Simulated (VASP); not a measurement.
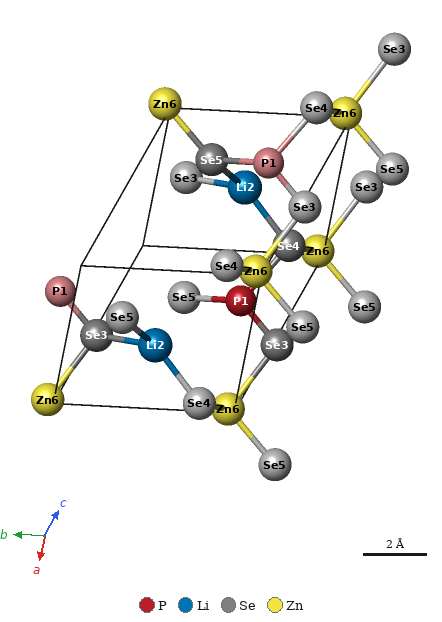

Figure 1. The starting structure (ball-and-stick view of the reduced cell, seen at an oblique angle; neighbours outside the cell are drawn fainter; atoms are numbered from 1 in the order of the input). Near neighbours in the crystal (not all of them lie inside the picture): P has 3 Se at 1.84 to 2.36 Å; Li has 3 Se at 2.35 to 2.64 Å; Se has 1 Li at 2.35 to 2.64 Å, 1 P at 1.84 to 2.36 Å and 1 Zn at 2.34 to 2.60 Å; Zn has 3 Se at 2.34 to 2.60 Å.

# Molecular dynamics of LiZnPSe3 (part 1 of 5)

LiZnPSe3 (defect cell, 6 atoms in the cell), computed with Kohn-Sham DFT of a periodic cell, PBE, VASP PAW PBE potentials, recommended, no spin polarisation (VASP 6.6.1).

### INCAR
```
ALGO = Normal
EDIFF = 1E-5
ENCUT = 520
GGA = PE
IBRION = 0
ISIF = 2
ISMEAR = 1
ISYM = 0
LASPH = True
LCHARG = False
LREAL = False
LWAVE = False
MDALGO = 2
NELM = 100
NELMIN = 4
NSW = 40
POTIM = 2.0
PREC = Accurate
RANDOM_SEED = 929852 0 0
SIGMA = 0.0859
SMASS = 0
TEBEG = 600.0
TEEND = 600.0
```

### KPOINTS
```
k-points
0
Gamma
  3 3 3
```

### POSCAR
```
LiZnPSe3
1.0
    0.0071550000      5.8978060000     -0.0095990000
    5.8998820000      0.0071550000      0.0082200000
    2.9471340000      2.9599370000     -4.5897450000
P Li Se Zn
1 1 3 1
Direct
    0.7251680000      0.2419670000      0.5040750000
    0.4579780000      0.5022120000      0.0090530000
    0.4555560000      0.9319950000      0.7006630000
    0.1037860000      0.1086290000      0.2851480000
    0.6814850000      0.6453650000      0.2239690000
    0.0186510000      0.0501570000      0.9532480000
```

Machine: 1 thread of Intel Xeon (Granite Rapids), 64 GiB of memory available, shared host.

Run as:
```bash
cat potpaw_PBE.64/P/POTCAR potpaw_PBE.64/Li_sv/POTCAR potpaw_PBE.64/Se/POTCAR potpaw_PBE.64/Zn/POTCAR > POTCAR
mpirun -np 1 vasp_std > vasp.out
```

### OSZICAR
```
N       E                     dE             d eps       ncg     rms          rms(c)
DAV:   1     0.258783616953E+03    0.25878E+03   -0.15953E+04   644   0.158E+03
DAV:   2     0.111467531069E+02   -0.24764E+03   -0.24327E+03   752   0.325E+02
DAV:   3    -0.174099411404E+02   -0.28557E+02   -0.28100E+02   925   0.105E+02
DAV:   4    -0.196695613052E+02   -0.22596E+01   -0.22560E+01  1198   0.218E+01
DAV:   5    -0.197410490073E+02   -0.71488E-01   -0.71484E-01   844   0.384E+00    0.115E+01
DAV:   6    -0.186091571339E+02    0.11319E+01   -0.25812E+00  1010   0.436E+01    0.721E+00
DAV:   7    -0.185351738586E+02    0.73983E-01   -0.18658E+00   826   0.749E+00    0.236E+00
DAV:   8    -0.185281126275E+02    0.70612E-02   -0.13503E-01   788   0.374E+00    0.108E+00
DAV:   9    -0.185303354046E+02   -0.22228E-02   -0.16994E-02   963   0.173E+00    0.229E-01
DAV:  10    -0.185311132630E+02   -0.77786E-03   -0.32159E-03   871   0.515E-01    0.107E-01
DAV:  11    -0.185314877559E+02   -0.37449E-03   -0.58244E-04   812   0.185E-01    0.274E-02
DAV:  12    -0.185315876616E+02   -0.99906E-04   -0.11438E-04   777   0.594E-02    0.128E-02
DAV:  13    -0.185316091869E+02   -0.21525E-04   -0.27372E-05   684   0.285E-02    0.591E-03
DAV:  14    -0.185316116527E+02   -0.24658E-05   -0.38716E-06   581   0.150E-02
      1 T=   606. E= -.18139991E+02 F= -.18531612E+02 E0= -.18531751E+02  EK= 0.39162E+00 SP= 0.00E+00 SK= 0.00E+00
       N       E                     dE             d eps       ncg     rms          rms(c)
DAV:   1    -0.186256389362E+02   -0.94030E-01   -0.78777E+00   644   0.183E+01    0.366E-01
DAV:   2    -0.186327352352E+02   -0.70963E-02   -0.76715E-02   707   0.161E+00    0.157E-01
DAV:   3    -0.186328159485E+02   -0.80713E-04   -0.30132E-03  1122   0.302E-01    0.105E-01
DAV:   4    -0.186327903946E+02    0.25554E-04   -0.42805E-04   770   0.114E-01    0.328E-02
DAV:   5    -0.186327964692E+02   -0.60746E-05   -0.65825E-05   812   0.482E-02
      2 T=   751. E= -.18147408E+02 F= -.18632796E+02 E0= -.18632962E+02  EK= 0.48509E+00 SP= 0.28E-03 SK= 0.17E-04
       N       E                     dE             d eps       ncg     rms          rms(c)
DAV:   1    -0.189115532083E+02   -0.27876E+00   -0.38230E-01   644   0.500E+00    0.404E-01
DAV:   2    -0.189166758850E+02   -0.51227E-02   -0.56101E-02   756   0.135E+00    0.174E-01
DAV:   3    -0.189165418667E+02    0.13402E-03   -0.19910E-03  1098   0.258E-01    0.105E-01
DAV:   4    -0.189164435908E+02    0.98276E-04   -0.52783E-04   791   0.115E-01    0.456E-02
DAV:   5    -0.189164456485E+02   -0.20577E-05   -0.83121E-05   826   0.510E-02
      3 T=  1170. E= -.18154647E+02 F= -.18916446E+02 E0= -.18916747E+02  EK= 0.75620E+00 SP= 0.36E-02 SK= 0.20E-02
       N       E                     dE             d eps       ncg     rms          rms(c)
DAV:   1    -0.192797387739E+02   -0.36330E+00   -0.56460E-02   660   0.330E+00    0.117E-01
DAV:   2    -0.192809772147E+02   -0.12384E-02   -0.11895E-02   707   0.733E-01    0.642E-02
DAV:   3    -0.192809890107E+02   -0.11796E-04   -0.19509E-04   882   0.862E-02    0.456E-02
DAV:   4    -0.192809866643E+02    0.23464E-05   -0.20478E-05   578   0.257E-02
      4 T=  1673. E= -.18162738E+02 F= -.19280987E+02 E0= -.19281121E+02  EK= 0.10814E+01 SP= 0.17E-01 SK= 0.20E-01
       N       E                     dE             d eps       ncg     rms          rms(c)
DAV:   1    -0.196284699222E+02   -0.34748E+00   -0.74138E-02   776   0.355E+00    0.102E-01
DAV:   2    -0.196299088982E+02   -0.14390E-02   -0.14072E-02   763   0.816E-01    0.103E-01
DAV:   3    -0.196299312428E+02   -0.22345E-04   -0.23524E-04   870   0.936E-02    0.731E-02
DAV:   4    -0.196299302862E+02    0.95669E-06   -0.17291E-05   622   0.255E-02
      5 T=  2056. E= -.18166566E+02 F= -.19629930E+02 E0= -.19630063E+02  EK= 0.13291E+01 SP= 0.47E-01 SK= 0.87E-01
       N       E                     dE             d eps       ncg     rms          rms(c)
DAV:   1    -0.199075340069E+02   -0.27760E+00   -0.79466E-02   736   0.360E+00    0.124E-01
DAV:   2    -0.199088832751E+02   -0.13493E-02   -0.13030E-02   756   0.789E-01    0.822E-02
DAV:   3    -0.199088952317E+02   -0.11957E-04   -0.19147E-04   875   0.865E-02    0.544E-02
DAV:   4    -0.199088919713E+02    0.32604E-05   -0.17861E-05   605   0.248E-02
      6 T=  2189. E= -.18163637E+02 F= -.19908892E+02 E0= -.19909044E+02  EK= 0.14145E+01 SP= 0.10E+00 SK= 0.23E+00
       N       E                     dE             d eps       ncg     rms          rms(c)
DAV:   1    -0.201055991035E+02   -0.19670E+00   -0.72981E-02   738   0.348E+00    0.868E-02
DAV:   2    -0.201066283681E+02   -0.10293E-02   -0.95773E-03   721   0.692E-01    0.785E-02
DAV:   3    -0.201066377023E+02   -0.93343E-05   -0.11784E-04   858   0.714E-02    0.579E-02
DAV:   4    -0.201066344233E+02    0.32790E-05   -0.12897E-05   546   0.219E-02
      7 T=  2061. E= -.18156067E+02 F= -.20106634E+02 E0= -.20106836E+02  EK= 0.13319E+01 SP= 0.18E+00 SK= 0.44E+00
       N       E                     dE             d eps       ncg     rms          rms(c)
DAV:   1    -0.202365338860E+02   -0.12990E+00   -0.59979E-02   704   0.325E+00    0.870E-02
DAV:   2    -0.202372482354E+02   -0.71435E-03   -0.65251E-03   686   0.581E-01    0.603E-02
DAV:   3    -0.202372561729E+02   -0.79375E-05   -0.86614E-05   850   0.603E-02    0.403E-02
DAV:   4    -0.202372541804E+02    0.19925E-05   -0.75913E-06   491   0.166E-02
      8 T=  1761. E= -.18148575E+02 F= -.20237254E+02 E0= -.20237542E+02  EK= 0.11380E+01 SP= 0.28E+00 SK= 0.67E+00
       N       E                     dE             d eps       ncg     rms          rms(c)
DAV:   1    -0.203212512289E+02   -0.83995E-01   -0.45219E-02   713   0.295E+00    0.845E-02
DAV:   2    -0.203217391382E+02   -0.48791E-03   -0.43832E-03   665   0.484E-01    0.396E-02
DAV:   3    -0.203217448350E+02   -0.56969E-05   -0.57731E-05   857   0.509E-02    0.237E-02
DAV:   4    -0.203217436911E+02    0.11439E-05   -0.47135E-06   469   0.129E-02
      9 T=  1402. E= -.18144169E+02 F= -.20321744E+02 E0= -.20322120E+02  EK= 0.90596E+00 SP= 0.40E+00 SK= 0.87E+00
       N       E                     dE             d eps       ncg     rms          rms(c)
DAV:   1    -0.203776380834E+02   -0.55893E-01   -0.31811E-02   776   0.262E+00    0.676E-02
DAV:   2    -0.203779712277E+02   -0.33314E-03   -0.30190E-03   651   0.395E-01    0.220E-02
DAV:   3    -0.203779750562E+02   -0.38286E-05   -0.41746E-05   832   0.429E-02    0.119E-02
DAV:   4    -0.203779742689E+02    0.78739E-06   -0.32575E-06   441   0.108E-02
     10 T=  1066. E= -.18142952E+02 F= -.20377974E+02 E0= -.20378403E+02  EK= 0.68895E+00 SP= 0.54E+00 SK= 0.10E+01
       N       E                     dE             d eps       ncg     rms          rms(c)
DAV:   1    -0.204178752179E+02   -0.39900E-01   -0.21580E-02   856   0.229E+00    0.428E-02
DAV:   2    -0.204180845859E+02   -0.20937E-03   -0.19010E-03   686   0.313E-01    0.133E-02
DAV:   3    -0.204180865215E+02   -0.19357E-05   -0.20916E-05   769   0.311E-02    0.811E-03
DAV:   4    -0.204180860761E+02    0.44542E-06   -0.22085E-06   427   0.938E-03
     11 T=   792. E= -.18143617E+02 F= -.20418086E+02 E0= -.20418542E+02  EK= 0.51167E+00 SP= 0.68E+00 SK= 0.11E+01
       N       E                     dE             d eps       ncg     rms          rms(c)
DAV:   1    -0.204492547068E+02   -0.31168E-01   -0.14646E-02   915   0.199E+00    0.290E-02
DAV:   2    -0.204493832791E+02   -0.12857E-03   -0.11883E-03   672   0.249E-01    0.862E-03
DAV:   3    -0.204493844431E+02   -0.11639E-05   -0.12097E-05   721   0.237E-02    0.554E-03
DAV:   4    -0.204493842386E+02    0.20449E-06   -0.14924E-06   420   0.792E-03
     12 T=   585. E= -.18144938E+02 F= -.20449384E+02 E0= -.20449860E+02  EK= 0.37812E+00 SP= 0.82E+00 SK= 0.11E+01
       N       E                     dE             d eps       ncg     rms          rms(c)
DAV:   1    -0.204759174468E+02   -0.26533E-01   -0.10184E-02   893   0.172E+00    0.201E-02
DAV:   2    -0.204760040402E+02   -0.86593E-04   -0.81984E-04   693   0.205E-01    0.683E-03
DAV:   3    -0.204760047560E+02   -0.71583E-06   -0.77169E-06   700   0.184E-02    0.461E-03
DAV:   4    -0.204760046584E+02    0.97629E-07   -0.96000E-07   392   0.631E-03
     13 T=   437. E= -.18146244E+02 F= -.20476005E+02 E0= -.20476503E+02  EK= 0.28237E+00 SP= 0.97E+00 SK= 0.11E+01
       N       E                     dE             d eps       ncg     rms          rms(c)
DAV:   1    -0.205002015899E+02   -0.24197E-01   -0.73073E-03   853   0.148E+00    0.144E-02
DAV:   2    -0.205002639470E+02   -0.62357E-04   -0.60297E-04   700   0.174E-01    0.601E-03
DAV:   3    -0.205002643023E+02   -0.35533E-06   -0.44152E-06   539   0.144E-02    0.417E-03
DAV:   4    -0.205002642672E+02    0.35137E-07   -0.10536E-06   385   0.709E-03
     14 T=   334. E= -.18147287E+02 F= -.20500264E+02 E0= -.20500792E+02  EK= 0.21584E+00 SP= 0.11E+01 SK= 0.10E+01
       N       E                     dE             d eps       ncg     rms          rms(c)
DAV:   1    -0.205234412510E+02   -0.23177E-01   -0.54579E-03   867   0.127E+00    0.110E-02
DAV:   2    -0.205234876323E+02   -0.46381E-04   -0.45526E-04   679   0.150E-01    0.529E-03
DAV:   3    -0.205234878977E+02   -0.26546E-06   -0.34967E-06   532   0.127E-02    0.368E-03
DAV:   4    -0.205234878944E+02    0.33760E-08   -0.77943E-07   350   0.609E-03
     15 T=   264. E= -.18148036E+02 F= -.20523488E+02 E0= -.20524053E+02  EK= 0.17065E+00 SP= 0.12E+01 SK= 0.96E+00
       N       E                     dE             d eps       ncg     rms          rms(c)
DAV:   1    -0.205464429653E+02   -0.22955E-01   -0.42308E-03   899   0.109E+00    0.866E-03
DAV:   2    -0.205464770728E+02   -0.34107E-04   -0.33738E-04   658   0.128E-01    0.501E-03
DAV:   3    -0.205464772027E+02   -0.12998E-06   -0.22202E-06   462   0.998E-03    0.356E-03
DAV:   4    -0.205464771878E+02    0.14957E-07   -0.57021E-07   336   0.504E-03
     16 T=   218. E= -.18148550E+02 F= -.20546477E+02 E0= -.20547085E+02  EK= 0.14062E+00 SP= 0.14E+01 SK= 0.88E+00
       N       E                     dE             d eps       ncg     rms          rms(c)
DAV:   1    -0.205697106759E+02   -0.23233E-01   -0.34126E-03   855   0.934E-01    0.708E-03
DAV:   2    -0.205697351215E+02   -0.24446E-04   -0.24276E-04   665   0.110E-01    0.444E-03
DAV:   3    -0.205697352111E+02   -0.89588E-07   -0.15977E-06   448   0.844E-03    0.311E-03
DAV:   4    -0.205697352105E+02    0.60982E-09   -0.43698E-07   343   0.435E-03
     17 T=   188. E= -.18148891E+02 F= -.20569735E+02 E0= -.20570390E+02  EK= 0.12128E+00 SP= 0.15E+01 SK= 0.79E+00
       N       E                     dE             d eps       ncg     rms          rms(c)
DAV:   1    -0.205935617934E+02   -0.23827E-01   -0.28629E-03   720   0.812E-01    0.535E-03
DAV:   2    -0.205935782868E+02   -0.16493E-04   -0.16374E-04   686   0.915E-02    0.389E-03
DAV:   3    -0.205935783404E+02   -0.53550E-07   -0.11320E-06   364   0.719E-03    0.271E-03
DAV:   4    -0.205935783383E+02    0.20914E-08   -0.35175E-07   343   0.391E-03
     18 T=   169. E= -.18149115E+02 F= -.20593578E+02 E0= -.20594281E+02  EK= 0.10951E+00 SP= 0.16E+01 SK= 0.71E+00
       N       E                     dE             d eps       ncg     rms          rms(c)
DAV:   1    -0.206181763532E+02   -0.24598E-01   -0.25011E-03   562   0.733E-01    0.424E-03
DAV:   2    -0.206181872098E+02   -0.10857E-04   -0.10722E-04   735   0.762E-02    0.335E-03
DAV:   3    -0.206181872425E+02   -0.32794E-07   -0.76877E-07   385   0.611E-03    0.230E-03
DAV:   4    -0.206181872403E+02    0.22887E-08   -0.24114E-07   329   0.329E-03
     19 T=   160. E= -.18149261E+02 F= -.20618187E+02 E0= -.20618935E+02  EK= 0.10316E+00 SP= 0.17E+01 SK= 0.63E+00
       N       E                     dE             d eps       ncg     rms          rms(c)
DAV:   1    -0.206436288975E+02   -0.25442E-01   -0.22727E-03   476   0.703E-01    0.390E-03
DAV:   2    -0.206436365113E+02   -0.76138E-05   -0.74934E-05   714   0.648E-02    0.307E-03
DAV:   3    -0.206436365304E+02   -0.19078E-07   -0.52476E-07   343   0.531E-03    0.205E-03
DAV:   4    -0.206436365264E+02    0.39981E-08   -0.15208E-07   343   0.275E-03
     20 T=   156. E= -.18149355E+02 F= -.20643637E+02 E0= -.20644422E+02  EK= 0.10076E+00 SP= 0.18E+01 SK= 0.55E+00
       N       E                     dE             d eps       ncg     rms          rms(c)
DAV:   1    -0.206699068778E+02   -0.26270E-01   -0.21362E-03   497   0.717E-01    0.400E-03
DAV:   2    -0.206699137962E+02   -0.69184E-05   -0.67804E-05   714   0.629E-02    0.305E-03
DAV:   3    -0.206699138368E+02   -0.40618E-07   -0.58000E-07   343   0.568E-03    0.201E-03
DAV:   4    -0.206699138575E+02   -0.20653E-07   -0.19409E-07   322   0.322E-03
     21 T=   157. E= -.18149415E+02 F= -.20669914E+02 E0= -.20670730E+02  EK= 0.10128E+00 SP= 0.19E+01 SK= 0.48E+00
       N       E                     dE             d eps       ncg     rms          rms(c)
DAV:   1    -0.206969311367E+02   -0.27017E-01   -0.20624E-03   550   0.757E-01    0.378E-03
DAV:   2    -0.206969392969E+02   -0.81602E-05   -0.79438E-05   714   0.680E-02    0.339E-03
DAV:   3    -0.206969393672E+02   -0.70332E-07   -0.78968E-07   322   0.611E-03    0.236E-03
DAV:   4    -0.206969394079E+02   -0.40710E-07   -0.29364E-07   322   0.392E-03
     22 T=   161. E= -.18149451E+02 F= -.20696939E+02 E0= -.20697777E+02  EK= 0.10400E+00 SP= 0.20E+01 SK= 0.41E+00
       N       E                     dE             d eps       ncg     rms          rms(c)
DAV:   1    -0.207245702946E+02   -0.27631E-01   -0.20363E-03   649   0.810E-01    0.429E-03
DAV:   2    -0.207245807221E+02   -0.10427E-04   -0.10198E-04   714   0.761E-02    0.332E-03
DAV:   3    -0.207245808010E+02   -0.78839E-07   -0.84674E-07   322   0.663E-03    0.222E-03
DAV:   4    -0.207245808337E+02   -0.32700E-07   -0.28444E-07   322   0.388E-03
     23 T=   168. E= -.18149472E+02 F= -.20724581E+02 E0= -.20725431E+02  EK= 0.10841E+00 SP= 0.21E+01 SK= 0.35E+00
       N       E                     dE             d eps       ncg     rms          rms(c)
DAV:   1    -0.207526551944E+02   -0.28074E-01   -0.20465E-03   762   0.865E-01    0.481E-03
DAV:   2    -0.207526685072E+02   -0.13313E-04   -0.13048E-04   686   0.821E-02    0.315E-03
DAV:   3    -0.207526685822E+02   -0.75023E-07   -0.88578E-07   329   0.654E-03    0.208E-03
DAV:   4    -0.207526685904E+02   -0.81113E-08   -0.24303E-07   322   0.348E-03
     24 T=   177. E= -.18149481E+02 F= -.20752669E+02 E0= -.20753525E+02  EK= 0.11414E+00 SP= 0.22E+01 SK= 0.29E+00
       N       E                     dE             d eps       ncg     rms          rms(c)
DAV:   1    -0.207810030362E+02   -0.28334E-01   -0.20850E-03   857   0.918E-01    0.517E-03
DAV:   2    -0.207810193917E+02   -0.16355E-04   -0.16022E-04   679   0.875E-02    0.287E-03
DAV:   3    -0.207810194725E+02   -0.80831E-07   -0.95732E-07   322   0.686E-03    0.192E-03
DAV:   4    -0.207810194714E+02    0.10941E-08   -0.22859E-07   322   0.328E-03
     25 T=   187. E= -.18149481E+02 F= -.20781019E+02 E0= -.20781876E+02  EK= 0.12092E+00 SP= 0.23E+01 SK= 0.24E+00
       N       E                     dE             d eps       ncg     rms          rms(c)
DAV:   1    -0.208094289894E+02   -0.28410E-01   -0.21366E-03   868   0.965E-01    0.531E-03
DAV:   2    -0.208094479818E+02   -0.18992E-04   -0.18539E-04   672   0.906E-02    0.277E-03
DAV:   3    -0.208094480746E+02   -0.92743E-07   -0.10471E-06   322   0.673E-03    0.191E-03
DAV:   4    -0.208094480705E+02    0.40295E-08   -0.22896E-07   322   0.319E-03
     26 T=   199. E= -.18149476E+02 F= -.20809448E+02 E0= -.20810299E+02  EK= 0.12857E+00 SP= 0.23E+01 SK= 0.20E+00
       N       E                     dE             d eps       ncg     rms          rms(c)
DAV:   1    -0.208377452073E+02   -0.28297E-01   -0.21911E-03   903   0.101E+00    0.537E-03
DAV:   2    -0.208377654999E+02   -0.20293E-04   -0.19632E-04   679   0.916E-02    0.296E-03
DAV:   3    -0.208377655928E+02   -0.92880E-07   -0.11298E-06   322   0.687E-03    0.204E-03
DAV:   4    -0.208377655761E+02    0.16646E-07   -0.24503E-07   322   0.324E-03
     27 T=   212. E= -.18149468E+02 F= -.20837766E+02 E0= -.20838609E+02  EK= 0.13696E+00 SP= 0.24E+01 SK= 0.16E+00
       N       E                     dE             d eps       ncg     rms          rms(c)
DAV:   1    -0.208657570334E+02   -0.27991E-01   -0.22439E-03   853   0.104E+00    0.573E-03
DAV:   2    -0.208657770459E+02   -0.20013E-04   -0.19121E-04   679   0.914E-02    0.339E-03
DAV:   3    -0.208657771439E+02   -0.97977E-07   -0.11772E-06   322   0.706E-03    0.220E-03
DAV:   4    -0.208657771173E+02    0.26588E-07   -0.27270E-07   322   0.345E-03
     28 T=   226. E= -.18149457E+02 F= -.20865777E+02 E0= -.20866609E+02  EK= 0.14599E+00 SP= 0.24E+01 SK= 0.13E+00
       N       E                     dE             d eps       ncg     rms          rms(c)
DAV:   1    -0.208932752889E+02   -0.27498E-01   -0.23013E-03   820   0.107E+00    0.607E-03
DAV:   2    -0.208932940123E+02   -0.18723E-04   -0.17523E-04   672   0.909E-02    0.368E-03
DAV:   3    -0.208932941259E+02   -0.11364E-06   -0.11878E-06   336   0.731E-03    0.224E-03
DAV:   4    -0.208932941028E+02    0.23084E-07   -0.27045E-07   322   0.356E-03
     29 T=   241. E= -.18149442E+02 F= -.20893294E+02 E0= -.20894113E+02  EK= 0.15560E+00 SP= 0.25E+01 SK= 0.97E-01
       N       E                     dE             d eps       ncg     rms          rms(c)
DAV:   1    -0.209201257221E+02   -0.26832E-01   -0.23641E-03   803   0.110E+00    0.580E-03
DAV:   2    -0.209201431706E+02   -0.17449E-04   -0.15673E-04   707   0.902E-02    0.396E-03
DAV:   3    -0.209201432845E+02   -0.11386E-06   -0.10125E-06   329   0.699E-03    0.246E-03
DAV:   4    -0.209201432552E+02    0.29306E-07   -0.23973E-07   322   0.341E-03
     30 T=   256. E= -.18149428E+02 F= -.20920143E+02 E0= -.20920948E+02  EK= 0.16574E+00 SP= 0.25E+01 SK= 0.74E-01
       N       E                     dE             d eps       ncg     rms          rms(c)
DAV:   1    -0.209461286686E+02   -0.25985E-01   -0.24353E-03   779   0.113E+00    0.559E-03
```

Cost: the PBE dynamics run behind this (6 atoms in its input) took 6.3 min of wall time on one MPI rank of Intel Xeon 6975P-C (Granite Rapids). The machine was shared, so the time is rough.
